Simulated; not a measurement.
## Ir2Ru: single-point calculation

System: Ir2Ru (P-3m1, 3 atoms in the cell).
Method: DFT, PBE, paw_fr, spin-orbit coupling.

The structure was made by a generator, so it may or may not be a known phase.

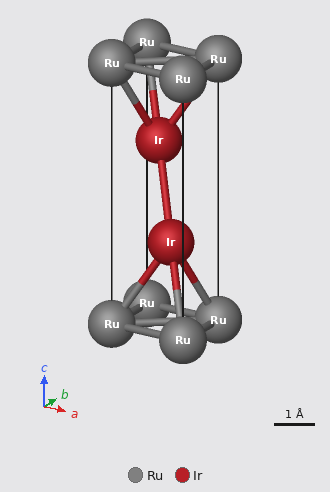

Fig. 1: The input geometry (ball-and-stick view of the cell of the calculation, seen slightly off an axis). Near neighbours in the crystal (not all of them lie inside the picture): Ru has 6 Ir at 2.69 Å and 6 Ru at 2.72 Å; Ir has 9 Ir at 2.72 to 2.78 Å and 3 Ru at 2.69 Å.

## Input file
```yaml
crystal:
  lattice:
    - [2.7205209722, 0.0, 0.0]
    - [-1.3602604861, 2.3560402735, 0.0]
    - [0.0, 0.0, 6.6743596711]
  atoms:
    - { symbol: Ru, position: [0.0, 0.0, 0.0] }
    - { symbol: Ir, position: [0.3333333333, 0.6666666667, 0.6719842181] }
    - { symbol: Ir, position: [0.6666666667, 0.3333333333, 0.3280157819] }
basis:
  ecutwfc: 420
kpoints:
  mp_grid: { grid: [18, 18, 8] }
hamiltonian:
  xc: pbe
  pseudopotentials: { kind: paw_fr }
scf:
  occupations: { method: gaussian, width: 0.1 }
output:
  forces: true
  eigenvalues: true
  stress: true
magnetization:
  noncollinear: true
  spin_orbit: true
```

Machine: 1 thread of Intel Xeon (Granite Rapids), 128 GiB of memory available, shared host.

Launch command:
```bash
dft run input.yaml --threads 1 --pin off --max-ram 2560MiB --backend cpu --events-out ev --progress --plain --runs-dir out
```

## The program's output
```
Engine: dft, x86_64-unknown-linux-gnu
Pseudopotentials: kind: paw_fr
Pseudopotential: Ru, paw_fr, valence charge 16, recommended cutoff 420 eV (normal), Ru.paw#standard-fr
Pseudopotential: Ir, paw_fr, valence charge 17, recommended cutoff 420 eV (normal), Ir.paw#standard-fr
Functional definition: PBE
  parameter kappa = 0.804
  parameter beta = 0.06672455060314922
  exchange = pbe_x(kappa = kappa, mu = beta*pi^2/3)
  correlation = pbe_c(beta = beta)
non-collinear run that drives no moment, with spin-orbit: no starting moment large enough to seed its density (crystal.atoms[].spin), no starting occupations that ask for one, no magnetisation constraint and no magnetic field, so the semilocal B_xc is pinned to zero
Crystal: 3 atoms, lattice volume = 42.780 Å³
Basis set: ecut = 420 eV, 857 PW (Γ), exchange–correlation on 40×40×90 points (8 copies of the dense FFT grid, shifted against one another)
Bands: 60, of which v1, the nominal top of the filled ones, is band 50 counted from 1 (49 counted from 0)
Symmetry: 12 space group operations + 12 with time reversal
Magnetic group: BNS 164.86 (UNI 1316), of the structure as read, at distance tolerance 3.5e-5 Å
k-points: 266 of 2592
Projection manifold: j_resolved (fully-relativistic pseudo-atomic orbitals)
Non-local potential: Ru, projectors of the file, l = 0: 3, l = 1: 4, l = 2: 4, l = 3: 2
Non-local potential: Ir, projectors of the file, l = 0: 3, l = 1: 4, l = 2: 4, l = 3: 2
PAW form: soft (Blöchl's): semilocal exchange-correlation on the pseudo side does not see the compensation charge
PAW one-centre angular grid: Ru, 590 points (default); XC on 64 Gauss nodes
PAW one-centre angular grid: Ir, 590 points (default); XC on 64 Gauss nodes
Initial density: superposition of atomic densities (chi_scale 0.1, normalization cell)
Initial wavefunctions: pseudopotential atomic-orbital guess
Functional: x = pbe(κ = 0.804, μ = 0.2195149727645171), c = pbe(β = 0.06672455060314922)
SCF iter   1: F=—  HF=-29816.045275 eV  |F-HF|=—  |Δ(HF+E_count)|=         —  Δρ=1.19e-1  dr2=1.19e1  dr2_m=0.00e0 (ungated)  ethr=3.10e-3  |M|=0.00e0 ∫|m|=0.00e0 μB  |m|>n=0.0e0 m-floor=0.0e0 τ_xc=0.0e0  β_m=0.30  ⟨swp⟩=6.9  Hψ=34588  notcnv=0  defer=18
preconditioner: auto → Kerker (q_TF=auto, 2.800 Å⁻¹)  [metal: Δε(μ)=0.002 eV  Ē_g=6.422 eV  σ=0.100 eV  W_gap=0.01  n_scr=10 (ndim 8)  ℏωp=28.9 eV  f_vac=0.000  D(μ)=2.97/eV (n_scr^D=36)]
spin=Noncollinear: Kerker preconditioning applied to the charge; magnetization (m_x, m_y, m_z) channels mix plain (no charge-response kernel on spin).
SCF iter   2: F=—  HF=-29814.989681 eV  |F-HF|=—  |Δ(HF+E_count)|=    1.06e0  Δρ=4.97e-2  dr2=9.76e-1  dr2_m=0.00e0 (ungated)  ethr=3.10e-3  |M|=0.00e0 ∫|m|=0.00e0 μB  |m|>n=0.0e0 m-floor=0.0e0 τ_xc=0.0e0  β_m=0.34  ⟨swp⟩=2.1  Hψ=13438  notcnv=0  defer=752
SCF iter   3: F=—  HF=-29814.810476 eV  |F-HF|=—  |Δ(HF+E_count)|=   1.79e-1  Δρ=3.28e-2  dr2=4.74e-1  dr2_m=0.00e0 (ungated)  ethr=1.95e-3  |M|=0.00e0 ∫|m|=0.00e0 μB  |m|>n=0.0e0 m-floor=0.0e0 τ_xc=0.0e0  β_m=0.65  ⟨swp⟩=2.0  Hψ=8466  notcnv=0  defer=752
SCF iter   4: F=—  HF=-29814.699857 eV  |F-HF|=—  |Δ(HF+E_count)|=   1.11e-1  Δρ=5.35e-3  dr2=1.38e-2  dr2_m=0.00e0 (ungated)  ethr=9.49e-4  |M|=0.00e0 ∫|m|=0.00e0 μB  |m|>n=0.0e0 m-floor=0.0e0 τ_xc=0.0e0  β_m=0.82  ⟨swp⟩=2.0  Hψ=11842  notcnv=0  defer=752
SCF iter   5: F=—  HF=-29814.699727 eV  |F-HF|=—  |Δ(HF+E_count)|=   1.30e-4  Δρ=1.46e-3  dr2=3.90e-3  dr2_m=0.00e0 (ungated)  ethr=2.75e-5  |M|=0.00e0 ∫|m|=0.00e0 μB  |m|>n=0.0e0 m-floor=0.0e0 τ_xc=0.0e0  β_m=0.83  ⟨swp⟩=2.3  Hψ=14659  notcnv=0  defer=722
SCF iter   6: F=—  HF=-29814.699479 eV  |F-HF|=—  |Δ(HF+E_count)|=   2.48e-4  Δρ=3.43e-4  dr2=2.58e-4  dr2_m=0.00e0 (ungated)  ethr=7.80e-6  |M|=0.00e0 ∫|m|=0.00e0 μB  |m|>n=0.0e0 m-floor=0.0e0 τ_xc=0.0e0  β_m=0.92  ⟨swp⟩=1.0  Hψ=7657  notcnv=0  defer=722
SCF iter   7: F=—  HF=-29814.699463 eV  |F-HF|=—  |Δ(HF+E_count)|=   1.63e-5  Δρ=9.45e-5  dr2=1.09e-5  dr2_m=0.00e0 (ungated)  ethr=5.15e-7  |M|=0.00e0 ∫|m|=0.00e0 μB  |m|>n=0.0e0 m-floor=0.0e0 τ_xc=0.0e0  β_m=0.95  ⟨swp⟩=1.7  Hψ=9513  notcnv=0  defer=722
SCF iter   8: F=—  HF=-29814.699462 eV  |F-HF|=—  |Δ(HF+E_count)|=   2.24e-7  Δρ=1.32e-5  dr2=4.54e-8  dr2_m=0.00e0 (ungated)  ethr=2.00e-10  |M|=0.00e0 ∫|m|=0.00e0 μB  |m|>n=0.0e0 m-floor=0.0e0 τ_xc=0.0e0  β_m=0.98  ⟨swp⟩=7.7  Hψ=34666  notcnv=0
SCF iter   9: F=-29814.699462 eV  HF=-29814.699462 eV  |F-HF|=1.90e-9  |Δ(HF+E_count)|=   5.58e-9  Δρ=2.82e-6  dr2=4.10e-9  dr2_m=0.00e0 (ungated)  ethr=9.09e-11  |M|=0.00e0 ∫|m|=0.00e0 μB  |m|>n=0.0e0 m-floor=0.0e0 τ_xc=0.0e0  ⟨swp⟩=1.9  Hψ=21671  notcnv=0
SCF 1 converged in 9 iterations: F = -29814.699462 eV  dr2 = 4.10e-9
  greatest PAW one-centre occupation: 1.000 electrons in one spin orbital (limit 2), on the Ir atom at site 2 (counted from 0), in its partial waves of l = 0
```

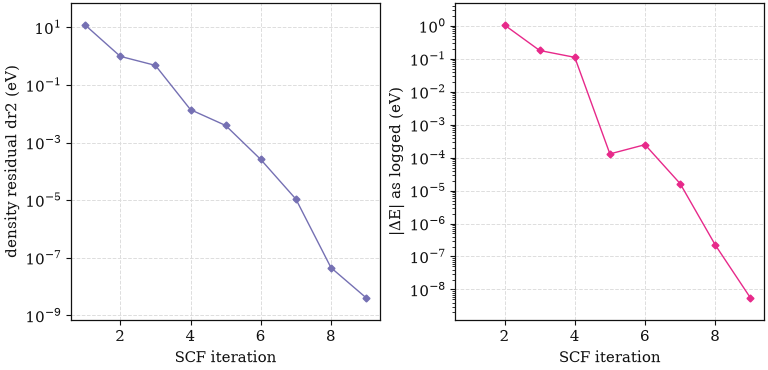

Fig. 2: Convergence of the self-consistent field: density residual dr2 and size of the energy change against the SCF iteration. The residual falls at every step.

```
SCF converged after 9 iterations
Magnetization: |M| = 0.0000 μB,  M = (+0.0000, +0.0000, +0.0000) μB
Absolute magnetization: 0.0000 μB (∫|m|)
  site 0: m = (+0.0000, +0.0000, +0.0000) μB, |m| = 0.0000 μB  (R = 1.11 Å)
  site 1: m = (+0.0000, +0.0000, +0.0000) μB, |m| = 0.0000 μB  (R = 1.11 Å)
  site 2: m = (+0.0000, +0.0000, +0.0000) μB, |m| = 0.0000 μB  (R = 1.11 Å)
Free energy (F): -29814.699462 eV
Harris-Foulkes:  -29814.699462 eV  (|F-HF|=1.90e-9)
Internal energy: -29814.684377 eV  (E = F + TS)
E sigma→0 (E₀):  -29814.691920 eV
Entropy (-TS):   -0.015085 eV (-5.028 meV/atom)
Fermi energy:    24.410809 eV
--- Per-component energies (eV) ---
  E_band       = -256.932245
  E_kinetic    = 1756.369425
  E_local      = -3452.426020  (includes V_loc(G=0)·N_el)
  E_nonlocal   = 471.656978
  E_hartree    = 1242.686318
  E_xc         = -725.634505
  E_vxc        = -838.536295  (∫ρ·V_xc dr)
  E_paw        = -21959.425679  (= ΣΔE_a)
  E_vpaw       = -679.369932  (= ΣTr[D̂ρ^β])
  E_aug_tail   = -0.000059  (compensation charges beyond the density's cutoff)
  E_ewald      = -7147.910836
  E_smearing   = -0.015085  (= −TS)
  E_closure    = 0.000000  (closes the sum)
  Σ components = -29814.699462   (vs F -29814.699462, Δ=0.00e0)
--- Forces (eV/Å), atoms counted from 1 ---
  atom   1  Ru    -0.00000000    -0.00000000     0.00000000
  atom   2  Ir    -0.00000000     0.00000000     0.00472541
  atom   3  Ir     0.00000000    -0.00000000    -0.00472541
  max |Σ_I F_I| component: 5.78e-19 eV/Å
--- Stress (GPa, compression-positive) ---
        0.411174      -0.000000      -0.000000
       -0.000000       0.411174       0.000000
       -0.000000       0.000000       0.693360
  P = ⅓ Tr σ = 0.5052 GPa (5.052 kbar)
--- Band table (eV; the first three rows and the last of 266) ---
  k-point 0: bands = ["-68.1277", "-68.1277", "-68.1040", "-68.1040", "-48.6764", "-48.6764", "-34.9381", "-34.9381", "-34.8676", "-34.8676", "-21.5380", "-21.5380", "-21.3138", "-21.3138", "-21.1606", "-21.1606", "-21.1106", "-21.1106", "-20.7513", "-20.7513", "-17.4884", "-17.4884", "-17.1792", "-17.1792", "14.2160", "14.2160", "16.4377", "16.4377", "17.9524", "17.9524", "20.4145", "20.4145", "20.4446", "20.4446", "20.6635", "20.6635", "21.2791", "21.2791", "21.4001", "21.4001", "21.5443", "21.5443", "21.6111", "21.6111", "21.6928", "21.6928", "21.8295", "21.8295", "23.6836", "23.6836", "23.7316", "23.7316", "24.0738", "24.0738", "24.6171", "24.6171", "24.6822", "24.6822", "24.9356", "24.9356"]
  k-point 1: bands = ["-68.1277", "-68.1277", "-68.1040", "-68.1040", "-48.6764", "-48.6764", "-34.9382", "-34.9382", "-34.8675", "-34.8675", "-21.5453", "-21.5453", "-21.3039", "-21.3039", "-21.1607", "-21.1607", "-21.1105", "-21.1105", "-20.7537", "-20.7537", "-17.4887", "-17.4887", "-17.1792", "-17.1792", "14.2770", "14.2770", "16.3757", "16.3757", "17.9132", "17.9132", "20.3779", "20.3779", "20.4873", "20.4873", "20.4938", "20.4938", "21.1218", "21.1218", "21.3177", "21.3177", "21.4525", "21.4525", "21.6306", "21.6306", "21.8527", "21.8527", "22.3513", "22.3513", "23.6274", "23.6274", "23.7165", "23.7165", "23.9109", "23.9109", "24.3596", "24.3596", "24.8707", "24.8707", "25.1931", "25.1931"]
  k-point 2: bands = ["-68.1277", "-68.1277", "-68.1040", "-68.1040", "-48.6764", "-48.6764", "-34.9385", "-34.9385", "-34.8671", "-34.8671", "-21.5609", "-21.5609", "-21.2817", "-21.2817", "-21.1609", "-21.1609", "-21.1104", "-21.1104", "-20.7597", "-20.7597", "-17.4895", "-17.4895", "-17.1792", "-17.1792", "14.4475", "14.4475", "16.1954", "16.1954", "17.8122", "17.8122", "20.2082", "20.2082", "20.3369", "20.3369", "20.5450", "20.5450", "21.0434", "21.0434", "21.2488", "21.2488", "21.4641", "21.4641", "21.6779", "21.6779", "21.9250", "21.9250", "23.1605", "23.1605", "23.4541", "23.4541", "23.6767", "23.6767", "23.7365", "23.7365", "24.0461", "24.0461", "25.1545", "25.1545", "25.5084", "25.5084"]
  k-point 265: bands = ["-68.0674", "-68.0674", "-68.0674", "-68.0674", "-48.5649", "-48.5649", "-35.0363", "-35.0363", "-35.0362", "-35.0362", "-21.7284", "-21.7284", "-21.6655", "-21.6655", "-21.4950", "-21.4950", "-21.4640", "-21.4640", "-20.9847", "-20.9847", "-17.7025", "-17.7025", "-17.6083", "-17.6083", "18.9453", "18.9453", "18.9654", "18.9654", "19.1315", "19.1315", "19.1614", "19.1614", "19.2980", "19.2980", "19.4797", "19.4797", "20.3417", "20.3417", "20.7432", "20.7432", "20.8509", "20.8509", "22.6253", "22.6253", "23.1899", "23.1899", "23.2377", "23.2377", "25.2278", "25.2278", "25.2793", "25.2793", "25.5789", "25.5789", "30.9896", "30.9896", "31.0756", "31.0756", "31.3015", "31.3015"]
```

## Results in brief

```tsv
quantity	value
outcome	converged
space group (tolerance 0.01 Å)	P-3m1 (164)
electrons treated	50
free energy	−29814.6995 eV
Fermi energy	24.411 eV
gap on the k-point mesh	none (metallic)
net moment of the cell	0.00 μB
integrated absolute moment	0.00 μB
pressure	0.51 GPa
largest force (length of the vector)	0.005 eV/Å
wall time	53 s
peak memory	1.2 GiB
```

Settings chosen away from the usual ones: hamiltonian.pseudopotentials set to {"kind": "paw_fr"}; magnetization set to {"noncollinear": true, "spin_orbit": true}.
